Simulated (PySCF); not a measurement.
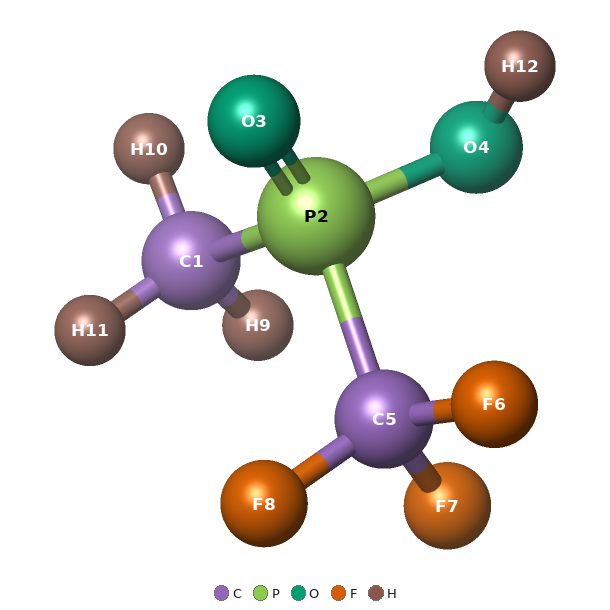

The computed structure is the end point of a GFN2-xTB optimisation. No frequency run is at hand to confirm it as a minimum. Electric field gradients from the ground-state density, B3LYP/pcJ-1 (PySCF 2.14.0), non-relativistic apart from any core potentials.

Give the largest field-gradient component, the quadrupole coupling constant and the asymmetry for 17O at O3 (Q = −25.6 mb), 17O at O4 (Q = −25.6 mb), 2H at H9 (Q = 2.86 mb), 2H at H10 (Q = 2.86 mb), 2H at H11 (Q = 2.86 mb), 2H at H12 (Q = 2.86 mb).

| atom | V_zz (a.u.) | e²qQ/h (MHz) | η |
| --- | --- | --- | --- |
| O3 | 0.750 | −4.51 | 0.20 |
| O4 | 1.533 | −9.22 | 0.70 |
| H9 | 0.302 | 0.203 | 0.03 |
| H10 | 0.302 | 0.203 | 0.03 |
| H11 | 0.300 | 0.201 | 0.03 |
| H12 | 0.455 | 0.306 | 0.10 |

The geometry is semi-empirical. Around P such bond lengths and angles can be off by a tenth of an ångström or more and by several degrees, and values that hang on the shape move with them.

Timing: the B3LYP/pcJ-1 indirect spin-spin coupling run behind this (12 atoms in its input) took 65 s of wall time on one thread of Arm Neoverse V2, with a peak memory of 1 GiB. The host was shared, so the time is rough.
